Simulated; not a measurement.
## Run report: AlN, single-point calculation

System: AlN (2 atoms in the cell).
Method: DFT PBE0, scalar-relativistic, plane waves, PAW, no spin polarisation.

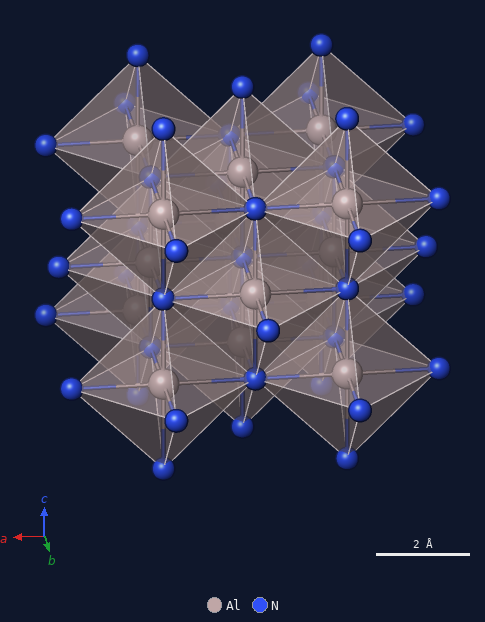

The structure (polyhedral view of the cell 4 times as large as that of the calculation, set on its symmetry axes, seen at an oblique angle; polyhedra are completed across the faces of the cell). An atom can appear more than once, as a periodic image.

Input file:
```yaml
crystal:
  lattice:
    - [0.0, 2.0147856871, 2.0147856871]
    - [2.0147856871, 0.0, 2.0147856871]
    - [2.0147856871, 2.0147856871, 0.0]
  atoms:
    - { symbol: Al, position: [0.0, 0.0, 0.0] }
    - { symbol: "N", position: [0.5, 0.5, 0.5] }
basis:
  ecutwfc: 420
kpoints:
  mp_grid: { grid: [8, 8, 8] }
hamiltonian:
  xc: pbe0
scf:
  occupations: { method: gaussian, width: 0.05 }
output:
  forces: true
  stress: true
  eigenvalues: true
```

Command:
```bash
dft run input.yaml --threads 4 --pin off --max-ram 12288MiB --backend cpu --events-out ev --progress --plain --runs-dir out
```

What the program printed:
```
Warning: output.stress: scf.convergence.dr2_threshold = 1e-7 eV (the SCF's general default) is looser than the 2e-10 eV advised for a printed stress (1e-10 eV for each atom of the cell: 2). What an SCF threshold leaves in a stress goes as its square root, and in the free energy as the threshold itself, and one threshold admits the most on a small cell: of the crystals measured, under no hybrid functional and no lock of the moments, on runs that ended without the residual-converged pass, on stresses that held no estimate of that error, the worst erred by over 100 MPa in a component at 1e-7 eV an atom and by under 5 at 1e-10. Set scf.convergence.dr2_threshold to 2e-10 eV or tighter. The threshold is an SCF's pass mark: one that does not reach it within its budget of iterations ends unconverged, or closes short of it on a stop that the run arms, and scf.convergence.dr2_threshold's page says what that costs each kind of run
Warning: output.stress: scf.exx.energy_threshold = 1e-6 eV is looser than the 2e-8 eV advised for a stress under a hybrid functional (1e-8 eV for each atom of the cell: 2). Every SCF of the exchange loop can meet its threshold on dr2 while the loop round them stops early: no threshold on dr2 bounds what that leaves in the stress. Set scf.exx.energy_threshold to 2e-8 eV or tighter. The threshold is the loop's pass mark: a loop that does not reach it within its budget of cycles ends unconverged, and scf.exx.energy_threshold's page has the law
Engine: dft, x86_64-unknown-linux-gnu
Pseudopotentials: kind: paw
Pseudopotential: Al, paw, valence charge 3, recommended cutoff 420 eV (normal), Al.paw
Pseudopotential: N, paw, valence charge 5, recommended cutoff 420 eV (normal), N.paw
Functional definition: PBE0
  parameter a = 0.25
  parameter kappa = 0.804
  parameter beta = 0.06672455060314922
  exchange = (1 - a)*pbe_x(kappa = kappa, mu = beta*pi^2/3) + a*exact_x
  correlation = pbe_c(beta = beta)
Crystal: 2 atoms, lattice volume = 16.357 Å³
Basis set: ecut = 420 eV, 331 PW (Γ), exchange–correlation on 40×40×40 points (8 copies of the dense FFT grid, shifted against one another)
Bands: 8, of which v1, the nominal top of the filled ones, is band 4 counted from 1 (3 counted from 0)
Symmetry: 48 space group operations
Space group: Fm-3m (ITA 225), of the structure as read, at distance tolerance 2.5e-5 Å
k-points: 29 of 512
Non-local potential: Al, projectors of the file, l = 0: 2, l = 1: 2, l = 2: 1
Non-local potential: N, projectors of the file, l = 0: 2, l = 1: 2, l = 2: 1
PAW form: soft (Blöchl's): semilocal exchange-correlation on the pseudo side does not see the compensation charge
PAW frozen core: Al, regenerated for the run's functional, and the local potential with it (the file was generated under x = pbe(κ = 0.804, μ = 0.2195149727645171), c = pbe(β = 0.06672455060314922))
PAW frozen core: N, regenerated for the run's functional, and the local potential with it (the file was generated under x = pbe(κ = 0.804, μ = 0.2195149727645171), c = pbe(β = 0.06672455060314922))
PAW one-centre angular grid: Al, 110 points (default); XC on 64 Gauss nodes
PAW one-centre angular grid: N, 110 points (default); XC on 64 Gauss nodes
Initial density: superposition of atomic densities (neutral atoms: chi_scale 0, normalization atom), corrected by the library's trained network
Initial wavefunctions: pseudopotential atomic-orbital guess
Functional: x = pbe(κ = 0.804, μ = 0.2195149727645171), c = pbe(β = 0.06672455060314922), warm-up for x = 0.75 pbe(κ = 0.804, μ = 0.2195149727645171) + 0.25 exact, c = pbe(β = 0.06672455060314922)
SCF iter   1: F=—  HF=-923.902879 eV  |F-HF|=—  |Δ(HF+E_count)|=         —  Δρ=1.23e-3  dr2=6.83e-5  ethr=1.77e-3  ⟨swp⟩=2.3  Hψ=1594  notcnv=0
preconditioner: auto → none  [insulator: Δε(μ)=4.750 eV  Ē_g=16.963 eV  σ=0.050 eV  W_gap=1.00  n_scr=0 (ndim 8)  ℏωp=26.0 eV  f_vac=0.000  D(μ)=0.00/eV (n_scr^D=0)]
SCF iter   2: F=-923.903066 eV  HF=-923.903018 eV  |F-HF|=4.89e-5  |Δ(HF+E_count)|=   1.38e-4  Δρ=6.38e-4  dr2=1.80e-5  ethr=8.53e-7  ⟨swp⟩=2.7  Hψ=389  notcnv=0  defer=5
SCF 1 stopped early in 2 iterations: F = -923.903066 eV  dr2 = 1.80e-5
  greatest PAW one-centre occupation: 0.786 electrons in one spin orbital (limit 2), on the N atom at site 1 (counted from 0), in its partial waves of l = 0
Initial density: handed on by an earlier stage of this run
Initial wavefunctions: those handed on with the density
Functional: x = 0.75 pbe(κ = 0.804, μ = 0.2195149727645171) + 0.25 exact, c = pbe(β = 0.06672455060314922)
Frozen-core exchange: fock
SCF iter   1: F=—  HF=-924.653069 eV  |F-HF|=—  |Δ(HF+E_count)|=         —  Δρ=6.34e-3  dr2=3.13e-3  ethr=2.24e-6  ⟨swp⟩=6.0  Hψ=1116  notcnv=0
preconditioner: auto → none  [insulator: Δε(μ)=6.888 eV  Ē_g=20.048 eV  σ=0.050 eV  W_gap=1.00  n_scr=0 (ndim 8)  ℏωp=26.0 eV  f_vac=0.000  D(μ)=0.00/eV (n_scr^D=0)]
SCF iter   2: F=—  HF=-924.651654 eV  |F-HF|=—  |Δ(HF+E_count)|=   1.41e-3  Δρ=2.91e-3  dr2=8.65e-4  ethr=2.24e-6  ⟨swp⟩=3.0  Hψ=461  notcnv=0
iter 3 solved again at ethr=4.00e-8 eV; its pass at ethr=2.24e-6 eV (dr2=3.20e-6 eV) is discarded
SCF iter   3: F=—  HF=-924.651304 eV  |F-HF|=—  |Δ(HF+E_count)|=   3.50e-4  Δρ=1.46e-4  dr2=3.33e-4  ethr=4.00e-8  ⟨swp⟩=2.7  Hψ=971  notcnv=0  defer=1
SCF iter   4: F=—  HF=-924.654180 eV  |F-HF|=—  |Δ(HF+E_count)|=   2.88e-3  Δρ=5.86e-4  dr2=4.16e-5  ethr=3.83e-8  ⟨swp⟩=4.7  Hψ=760  notcnv=0
SCF iter   5: F=—  HF=-924.654168 eV  |F-HF|=—  |Δ(HF+E_count)|=   1.22e-5  Δρ=9.49e-5  dr2=5.27e-6  ethr=3.83e-8  ⟨swp⟩=4.0  Hψ=505  notcnv=0
SCF iter   6: F=-924.654202 eV  HF=-924.654203 eV  |F-HF|=1.35e-6  |Δ(HF+E_count)|=   3.51e-5  Δρ=7.39e-5  dr2=8.56e-7  ethr=8.63e-9  ⟨swp⟩=4.0  Hψ=597  notcnv=0  defer=1
SCF 2 stopped early in 6 iterations: F = -924.654202 eV  dr2 = 8.56e-7
hybrid outer 1: dexx = +3.341e-3 eV, tail = 5.92e-6 eV
Frozen-core exchange: fock
SCF iter   1: F=—  HF=-924.654236 eV  |F-HF|=—  |Δ(HF+E_count)|=         —  Δρ=3.45e-5  dr2=6.00e-8  ethr=3.70e-7  ⟨swp⟩=3.5  Hψ=587  notcnv=0
preconditioner: auto → none  [insulator: Δε(μ)=6.898 eV  Ē_g=20.047 eV  σ=0.050 eV  W_gap=1.00  n_scr=0 (ndim 8)  ℏωp=26.0 eV  f_vac=0.000  D(μ)=0.00/eV (n_scr^D=0)]
SCF iter   2: F=-924.654236 eV  HF=-924.654236 eV  |F-HF|=4.22e-10  |Δ(HF+E_count)|=   5.65e-8  Δρ=8.94e-6  dr2=5.94e-9  ethr=6.40e-10  ⟨swp⟩=3.7  Hψ=500  notcnv=0  defer=1
SCF 3 converged in 2 iterations: F = -924.654236 eV  dr2 = 5.94e-9
  Residual-converged pass: ⟨swp⟩=3.0  Hψ=430  notcnv=0  max |occ|·‖R‖ = 2.3e-6 eV (tolerance 2.4e-6 eV)  dr2=6.01e-9  dr2_onsite=1.59e-9  max |Δocc| = 0.0e0
```

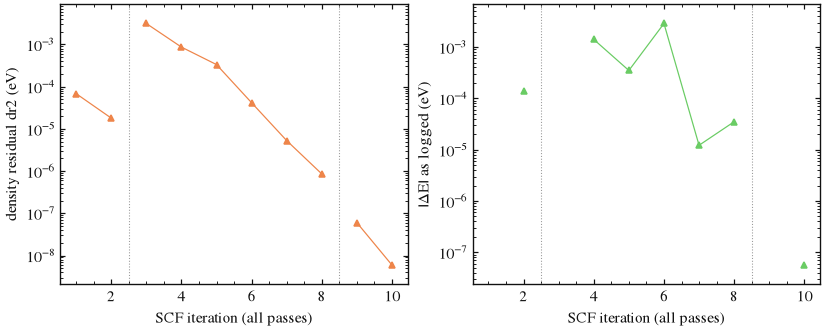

Convergence of the self-consistent field: density residual dr2 and size of the energy change against the SCF iteration. The run starts with a semilocal functional; after that each stretch between dotted lines is one SCF of the hybrid functional between two exact rebuilds of the exchange operator by the outer loop. Early passes are stopped at a loose threshold. The passes take 2, 6 and 2 iterations.

```
hybrid outer 2: dexx = +7.255e-8 eV, tail = 1.65e-8 eV, Δε = 2.23e-3 eV (about 1.46e-4 eV left of the loop's levels)
hybrid SCF converged: 2 outer / 8 inner (+2 warm-up), last move |dexx| = 7.25e-8 eV, tail = 1.65e-8 eV
Stability not checked: this state was not tested for a lower state beside it, because the functional holds exact exchange (a hybrid, or Hartree-Fock), whose exchange loop this test does not read (fock_operator; see scf.lower_state_search)
Free energy (F): -924.654236 eV
Frozen-core exchange: fock
Harris-Foulkes:  -924.654236 eV  (|F-HF|=4.22e-10)
Internal energy: -924.654236 eV  (E = F + TS)
E sigma→0 (E₀):  -924.654236 eV
Fermi energy:    13.584223 eV
--- Per-component energies (eV) ---
  E_band       = 24.875198
  E_kinetic    = 164.041973
  E_local      = -167.759334  (includes V_loc(G=0)·N_el)
  E_nonlocal   = 53.100585
  E_hartree    = 61.856766
  E_xc         = -80.212568
  E_vxc        = -85.571357  (∫ρ·V_xc dr)
  E_exx        = -21.552856  (= α·E_x^exact, valence–valence)
  E_paw        = -597.123546  (= ΣΔE_a)
  E_vpaw       = -19.545226  (= ΣTr[D̂ρ^β])
  E_aug_tail   = 0.000096  (compensation charges beyond the density's cutoff)
  E_ewald      = -336.939834
  E_core_change = -0.065517  (= ΣΔE_core)
  E_smearing   = -0.000000  (= −TS)
  E_closure    = -0.000001  (closes the sum)
  Σ components = -924.654236   (vs F -924.654236, Δ=0.00e0)
--- Forces (eV/Å), atoms counted from 1 ---
  atom   1  Al    -0.00000000     0.00000000    -0.00000000
  atom   2  N      0.00000000    -0.00000000    -0.00000000
  max |Σ_I F_I| component: 1.05e-29 eV/Å
--- Stress (GPa, compression-positive) ---
        0.146526       0.000000      -0.000000
       -0.000000       0.146526      -0.000000
       -0.000000      -0.000000       0.146526
  P = ⅓ Tr σ = 0.1465 GPa (1.465 kbar)
--- Band table (eV; the first three rows and the last of 29) ---
  k-point 0: bands = ["-9.1878", "10.1353", "10.1353", "10.1353", "18.2379", "24.5903", "24.5903", "24.5903"]
  k-point 1: bands = ["-8.8433", "8.5200", "9.9271", "9.9271", "19.1303", "23.4697", "25.0670", "25.0670"]
  k-point 2: bands = ["-7.8646", "5.3878", "9.4745", "9.4745", "19.3543", "23.9328", "24.9532", "24.9532"]
  k-point 28: bands = ["-4.4662", "3.8733", "3.8733", "5.9073", "20.7721", "23.3683", "23.3683", "25.1146"]
```

Summary:

| quantity | value |
| --- | --- |
| outcome | converged |
| space group (tolerance 0.01 Å) | Fm-3m (225) |
| electrons treated | 8 |
| free energy | −924.6542 eV |
| Fermi energy | 13.584 eV |
| gap on the k-point mesh | 6.90 eV |
| pressure | 0.15 GPa |
| largest force (length of the vector) | under 0.001 eV/Å |
| hardware | 4 threads of Intel Xeon (Granite Rapids), 32 GiB of memory available, shared host |
| wall time | 3 s (CPU time 9.7 s) |
| peak memory | 0.81 GiB |

Remarks:

Warnings of the run: the exchange loop's threshold is looser than advised for the stress; the SCF threshold is looser than advised for the printed stress.
